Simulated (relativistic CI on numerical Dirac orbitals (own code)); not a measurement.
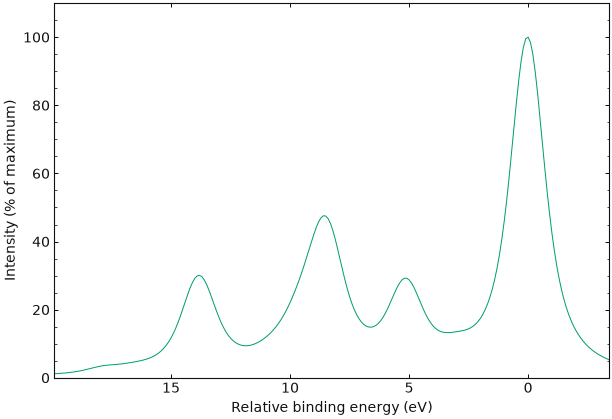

3s photoemission of nominal Mn²⁺ (d⁵) with Δ = 4, U_dd = 5.2, U_pd = 6.1, 10Dq = −0.2 (ligand 0), V(eg) = 0.9, V(t2g) = −1.53 eV, final-state hopping scaled by 1. Charge-transfer multiplet model of a cubic metal–ligand cluster, up to 3 ligand holes (L), atomic integrals computed for Dirac–Coulomb–Breit ions and scaled by 0.7, 300 K, Voigt broadening (Lorentzian 1.4 eV, Gaussian 0.8 eV). Energies are counted from the highest peak in the lower part of the range.

Describe the spectrum and the ground state.

The main maxima lie at 0.0 eV (100), 5.1 eV (29), 8.6 eV (48) and 13.8 eV (30), heights in % of the largest. The ground state is 82 % d⁵, 17 % d⁶L and 1 % d⁷L², with 5.19 d electrons and S = 2.50.

Note: exchange splitting of an s hole is too large without intra-shell correlation.
